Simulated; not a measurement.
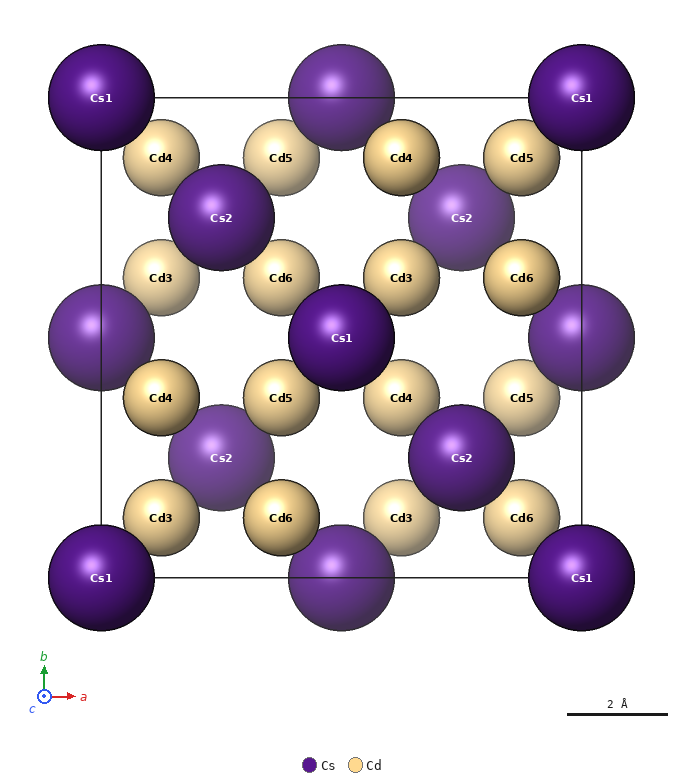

*The structure as given in the input (spheres-only view of the cell 4 times as large as that of the calculation, set on its symmetry axes, along the c axis; atoms are numbered from 1 in the order of the input).*

**Single-point calculation, with input and output: CsCd$_{2}$**

CsCd$_{2}$ (Fd-3m, 6 atoms in the cell), computed with DFT, PBE, plane waves, PAW, no spin polarisation.

The structure was made by swapping elements on the sites of another compound; it need not be a known phase. Some settings of this run were made unusual or wrong on purpose. Figures and captions count atoms from 1; the log counts them from 0 in places.

The input
```yaml
crystal:
  lattice:
    - [0.0, 4.8469245718, 4.8469245718]
    - [4.8469245718, 0.0, 4.8469245718]
    - [4.8469245718, 4.8469245718, 0.0]
  atoms:
    - { symbol: Cs, position: [0.0, 0.0, 0.0] }
    - { symbol: Cs, position: [0.25, 0.25, 0.25] }
    - { symbol: Cd, position: [0.625, 0.625, 0.625] }
    - { symbol: Cd, position: [0.125, 0.625, 0.625] }
    - { symbol: Cd, position: [0.625, 0.625, 0.125] }
    - { symbol: Cd, position: [0.625, 0.125, 0.625] }
basis:
  ecutwfc: 420
kpoints:
  mp_grid: { grid: [8, 8, 8] }
hamiltonian:
  xc: pbe
scf:
  occupations: { method: fixed }
  max_iter: 60
output:
  forces: true
  eigenvalues: true
  stress: true
```

Launch command:
```bash
dft run input.yaml --threads 1 --pin off --max-ram 2560MiB --backend cpu --events-out ev --progress --plain --runs-dir out
```

Log
```
Engine: dft, aarch64-unknown-linux-gnu
Pseudopotentials: kind: paw
Pseudopotential: Cs, paw, valence charge 9, recommended cutoff 420 eV (normal), Cs.paw
Pseudopotential: Cd, paw, valence charge 20, recommended cutoff 420 eV (normal), Cd.paw
Functional definition: PBE
  parameter kappa = 0.804
  parameter beta = 0.06672455060314922
  exchange = pbe_x(kappa = kappa, mu = beta*pi^2/3)
  correlation = pbe_c(beta = beta)
Crystal: 6 atoms, lattice volume = 227.734 Å³
Basis set: ecut = 420 eV, 4477 PW (Γ), exchange–correlation on 96×96×96 points (8 copies of the dense FFT grid, shifted against one another)
Bands: 59, of which v1, the nominal top of the filled ones, is band 49 counted from 1 (48 counted from 0)
Symmetry: 48 space group operations
Space group: Fd-3m (ITA 227), of the structure as read, at distance tolerance 6.1e-5 Å
k-points: 29 of 512
Non-local potential: Cs, projectors of the file, l = 0: 3, l = 1: 2, l = 2: 2, l = 3: 2
Non-local potential: Cd, projectors of the file, l = 0: 3, l = 1: 2, l = 2: 2, l = 3: 1
PAW form: soft (Blöchl's): semilocal exchange-correlation on the pseudo side does not see the compensation charge
PAW one-centre angular grid: Cs, 194 points (default); XC on 64 Gauss nodes
PAW one-centre angular grid: Cd, 590 points (default); XC on 64 Gauss nodes
Initial density: superposition of atomic densities (neutral atoms: chi_scale 0, normalization atom), corrected by the library's trained network
Initial wavefunctions: pseudopotential atomic-orbital guess
Functional: x = pbe(κ = 0.804, μ = 0.2195149727645171), c = pbe(β = 0.06672455060314922)
SCF iter   1: F=—  HF=-44359.403927 eV  |F-HF|=—  |Δ(HF+E_count)|=         —  Δρ=1.28e-3  dr2=1.31e-2  ethr=1.77e-3  ⟨swp⟩=4.3  Hψ=5066  notcnv=0  defer=213
preconditioner: auto → Resta (q_TF=auto, 2.371 Å⁻¹)  ε∞=4.6  [insulator: Δε(μ)=0.000 eV  Ē_g=10.239 eV  n_scr=58 (ndim 8)  ℏωp=19.4 eV  f_vac=0.000  ε∞_Penn≈4.6]
SCF iter   2: F=—  HF=-44359.403530 eV  |F-HF|=—  |Δ(HF+E_count)|=   3.98e-4  Δρ=7.01e-4  dr2=4.12e-3  ethr=1.33e-5  ⟨swp⟩=3.4  Hψ=2830  notcnv=0  defer=229
SCF iter   3: F=—  HF=-44359.402469 eV  |F-HF|=—  |Δ(HF+E_count)|=   1.06e-3  Δρ=3.17e-4  dr2=2.92e-4  ethr=4.20e-6  ⟨swp⟩=2.9  Hψ=2433  notcnv=0  defer=229
SCF iter   4: F=—  HF=-44359.402393 eV  |F-HF|=—  |Δ(HF+E_count)|=   7.60e-5  Δρ=5.47e-5  dr2=1.11e-5  ethr=2.98e-7  ⟨swp⟩=2.0  Hψ=2334  notcnv=0  defer=227
SCF iter   5: F=—  HF=-44359.402273 eV  |F-HF|=—  |Δ(HF+E_count)|=   1.20e-4  Δρ=1.82e-5  dr2=9.69e-7  ethr=1.13e-8  ⟨swp⟩=2.4  Hψ=2536  notcnv=0  defer=150
SCF iter   6: F=-44359.402274 eV  HF=-44359.402274 eV  |F-HF|=5.81e-9  |Δ(HF+E_count)|=   2.05e-7  Δρ=2.92e-6  dr2=1.96e-8  ethr=1.02e-10  ⟨swp⟩=14.6  Hψ=9168  notcnv=0
WARN: a fill by count may have filled part of one level: at k-index 27 the highest filled band, 7.981553 eV, and the lowest empty band, 7.981553 eV, stand 1.155e-14 eV apart, within the solve's uncertainty, 3.162e-4 eV. If they are one level, whatever splits it, however little, can move the result. A smearing (`scf.occupations.method` with a `width`) well over the split that the run's distortions make, where the deck can take one, can fill the level evenly. On an open shell (a free atom, a radical) an even fill, a smearing's or one that the run's symmetry operations hold, can lie tenths of an eV above a state that splits the level, and an energy difference taken against it is then off by as much. To look for that state on an open shell, re-run with `crystal.symmetry.detect: false`, without `crystal.symmetry.time_reversal: true` (on a non-collinear deck from a starting moment too), where the deck allows it, and compare the energies; that run can end on one of several states, or fail to converge. If the gap is true, a tighter SCF threshold (`scf.convergence.dr2_threshold`, or `saddle.dr2_threshold`, `phonons.dr2_threshold` by `fd` or `hamiltonian.hubbard.lr.dr2_threshold` where that key governs the SCF) lowers that uncertainty; where it stays it is the eigensolver's: a larger `scf.n_extra_bands` or, on support functions, `scf.eigensolver.kind: davidson` lowers it. See `scf.occupations.method`, Limitations, in the input reference
SCF 1 converged in 6 iterations: F = -44359.402274 eV  dr2 = 1.96e-8
  greatest PAW one-centre occupation: 1.000 electrons in one spin orbital (limit 2), on the Cd atom at site 4 (counted from 0), in its partial waves of l = 0
```

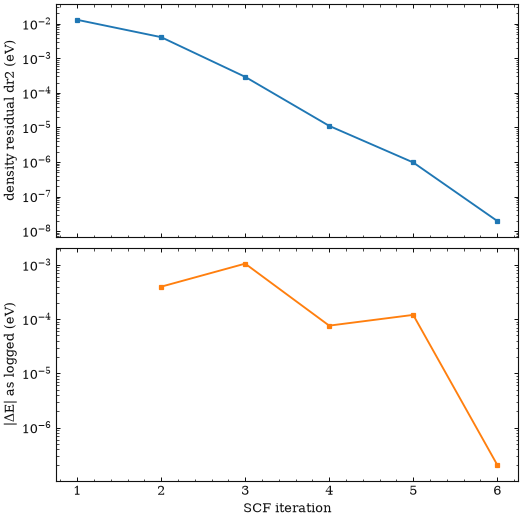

*Convergence of the self-consistent field: density residual dr2 and size of the energy change against the SCF iteration.*

The residual falls at every step.

```
SCF converged after 6 iterations
Free energy (F): -44359.402274 eV
Harris-Foulkes:  -44359.402274 eV  (|F-HF|=5.81e-9)
Internal energy: -44359.402274 eV  (E = F + TS)
E sigma→0 (E₀):  -44359.402274 eV
Fermi energy:    8.528887 eV
--- Per-component energies (eV) ---
  E_band       = -2142.719155
  E_kinetic    = 2304.613918
  E_local      = -17455.314929  (includes V_loc(G=0)·N_el)
  E_nonlocal   = 187.674134
  E_hartree    = 8078.288710
  E_xc         = -1054.329008
  E_vxc        = -1137.488236  (∫ρ·V_xc dr)
  E_paw        = -26463.347339  (= ΣΔE_a)
  E_vpaw       = -2198.794100  (= ΣTr[D̂ρ^β])
  E_aug_tail   = 0.000050  (compensation charges beyond the density's cutoff)
  E_ewald      = -9956.987809
  E_smearing   = -0.000000  (= −TS)
  E_closure    = -0.000000  (closes the sum)
  Σ components = -44359.402274   (vs F -44359.402274, Δ=0.00e0)
--- Forces (eV/Å), atoms counted from 1 ---
  atom   1  Cs    -0.00000000     0.00000000    -0.00000000
  atom   2  Cs     0.00000000    -0.00000000     0.00000000
  atom   3  Cd     0.00000000    -0.00000000     0.00000000
  atom   4  Cd     0.00000000    -0.00000000    -0.00000000
  atom   5  Cd     0.00000000     0.00000000     0.00000000
  atom   6  Cd     0.00000000     0.00000000     0.00000000
  max |Σ_I F_I| component: 1.16e-18 eV/Å
--- Stress (GPa, compression-positive) ---
        0.092453      -0.000000       0.000000
        0.000000       0.092453       0.000000
       -0.000000       0.000000       0.092453
  P = ⅓ Tr σ = 0.0925 GPa (0.925 kbar)
--- Band table (eV; the first three rows and the last of 29) ---
  k-point 0: bands = ["-94.6930", "-94.6927", "-94.6927", "-94.6927", "-55.7603", "-55.7603", "-55.7599", "-55.7599", "-55.7599", "-55.7576", "-55.7576", "-55.7576", "-55.7175", "-55.7105", "-55.7105", "-55.7105", "-14.9005", "-14.7836", "-1.9985", "-1.9985", "-1.9985", "-1.5836", "-1.5836", "-1.5836", "-0.9230", "-0.7877", "-0.7877", "-0.7825", "-0.7825", "-0.7825", "-0.5813", "-0.5813", "-0.5813", "-0.4998", "-0.4998", "-0.4998", "-0.4647", "-0.4647", "-0.3670", "-0.3670", "-0.3670", "-0.2186", "-0.2186", "-0.2186", "2.3461", "6.7291", "6.7291", "6.7291", "7.0106", "8.0305", "8.0305", "8.0305", "8.0660", "8.0660", "11.2269", "12.0891", "12.0891", "12.0891", "13.7085"]
  k-point 1: bands = ["-94.6930", "-94.6927", "-94.6927", "-94.6927", "-55.7602", "-55.7602", "-55.7599", "-55.7599", "-55.7599", "-55.7577", "-55.7577", "-55.7576", "-55.7173", "-55.7107", "-55.7105", "-55.7105", "-14.8972", "-14.7869", "-2.0002", "-2.0002", "-1.9892", "-1.6049", "-1.5811", "-1.5811", "-0.9066", "-0.7840", "-0.7840", "-0.7757", "-0.7646", "-0.7646", "-0.5902", "-0.5826", "-0.5826", "-0.5045", "-0.5045", "-0.5001", "-0.4652", "-0.4652", "-0.3814", "-0.3680", "-0.3680", "-0.2384", "-0.2384", "-0.2186", "2.4429", "5.9869", "6.5936", "6.5936", "7.5198", "8.0950", "8.0950", "8.2432", "8.3265", "8.3265", "11.5023", "11.9587", "11.9587", "12.0174", "13.2896"]
  k-point 2: bands = ["-94.6930", "-94.6927", "-94.6927", "-94.6927", "-55.7602", "-55.7602", "-55.7599", "-55.7597", "-55.7597", "-55.7579", "-55.7579", "-55.7576", "-55.7168", "-55.7113", "-55.7105", "-55.7105", "-14.8882", "-14.7960", "-2.0039", "-2.0039", "-1.9872", "-1.6225", "-1.5750", "-1.5750", "-0.8696", "-0.7788", "-0.7788", "-0.7536", "-0.7098", "-0.7098", "-0.6186", "-0.5861", "-0.5861", "-0.5171", "-0.5171", "-0.5006", "-0.4659", "-0.4659", "-0.4240", "-0.3715", "-0.3715", "-0.2917", "-0.2917", "-0.2186", "2.7083", "5.1874", "6.3694", "6.3694", "7.4683", "8.2473", "8.2473", "8.9209", "8.9209", "9.2206", "11.4217", "11.5926", "11.5926", "12.1675", "12.7491"]
  k-point 28: bands = ["-94.6928", "-94.6928", "-94.6927", "-94.6927", "-55.7600", "-55.7600", "-55.7594", "-55.7594", "-55.7588", "-55.7588", "-55.7582", "-55.7582", "-55.7140", "-55.7140", "-55.7106", "-55.7106", "-14.8422", "-14.8422", "-2.0814", "-2.0814", "-1.7903", "-1.7903", "-1.4957", "-1.4957", "-0.7362", "-0.7362", "-0.6961", "-0.6961", "-0.6398", "-0.6398", "-0.6067", "-0.6067", "-0.5627", "-0.5627", "-0.5529", "-0.5529", "-0.5008", "-0.5008", "-0.4763", "-0.4763", "-0.3647", "-0.3647", "-0.3461", "-0.3461", "3.7831", "3.7831", "5.8357", "5.8357", "8.5289", "8.5289", "9.0182", "9.0182", "10.4360", "10.4360", "11.1021", "11.1021", "11.2389", "11.2389", "12.0217"]
```

What the run reported

- outcome: converged
- space group (tolerance 0.01 Å): Fd-3m (227)
- electrons treated: 98
- free energy: −44359.4023 eV
- Fermi energy: 8.529 eV
- gap on the k-point mesh: none (metallic)
- pressure: 0.09 GPa
- largest force (length of the vector): under 0.001 eV/Å
- hardware: 1 thread of Arm Neoverse V1, 24 GiB of memory available, shared host
- wall time: 23 s
- peak memory: 0.6 GiB

This input holds a deliberate fault: fixed occupations whatever the gap (`scf.occupations`). Fixed occupations are valid only where a gap stays open. The program still converged, but the numbers can't be taken as results for the intended system. Notes on the run: filled and empty bands overlap.
